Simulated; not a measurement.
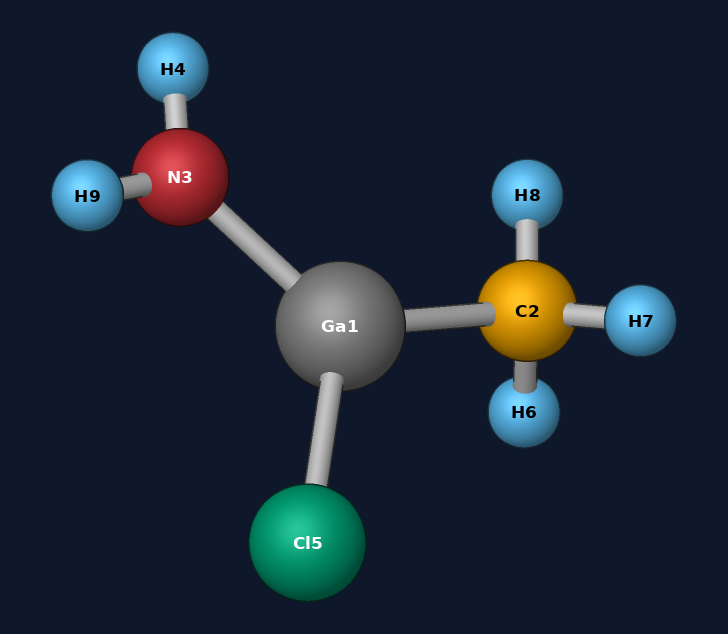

The questions are on Mulliken charges. Computed geometry: PBE0-D4/def2-TZVP optimisation. Method: RKS PBE0-D4/def2-TZVP.

**Which atom carries the highest charge (most positive or least negative)?**

Ga1 (0.57 e).

**And the lowest?**

N3 (−0.63 e).

Give the Mulliken charges atom by atom.

```
atom  value (e)
 Ga1       0.57
  C2      −0.56
  N3      −0.63
  H4       0.24
 Cl5      −0.33
  H6       0.16
  H7       0.16
  H8       0.15
  H9       0.25
```

Mulliken values depend strongly on the basis set and can even reverse the polarity of a bond.

Cost: the PBE0-D4/def2-TZVP run behind this (9 atoms in its input) took 32 s of wall time on 4 threads of AMD EPYC 7B13. The host was shared with other jobs. The program was a development build.
